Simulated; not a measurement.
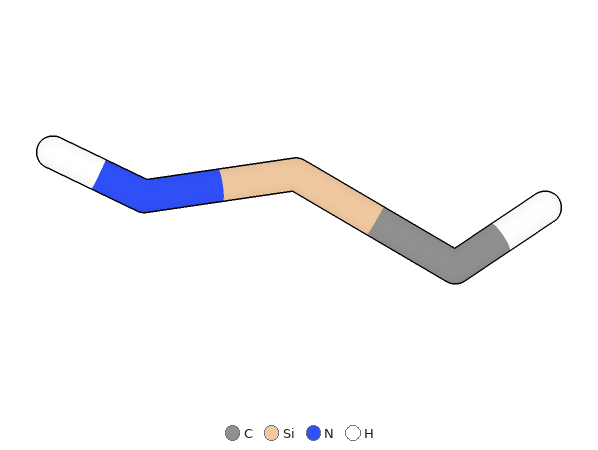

Charge +1, singlet. Computed geometry: PBE0-D4/def2-TZVP optimisation. No frequency run is at hand to confirm it as a minimum. Properties computed with RKS PBE0-D4/def2-TZVPP.

Computed properties:

The species is CH2NSi(+).
- HOMO energy (Kohn–Sham orbital): −14.34 eV
- LUMO energy (Kohn–Sham orbital): −11.71 eV
- HOMO–LUMO gap: 2.62 eV

The PBE0-D4/def2-TZVPP run behind this (5 atoms in its input) took 0.95 s on 2 threads of Intel Xeon Platinum 8488C. The host was shared, so the time is rough. The program was a development build.
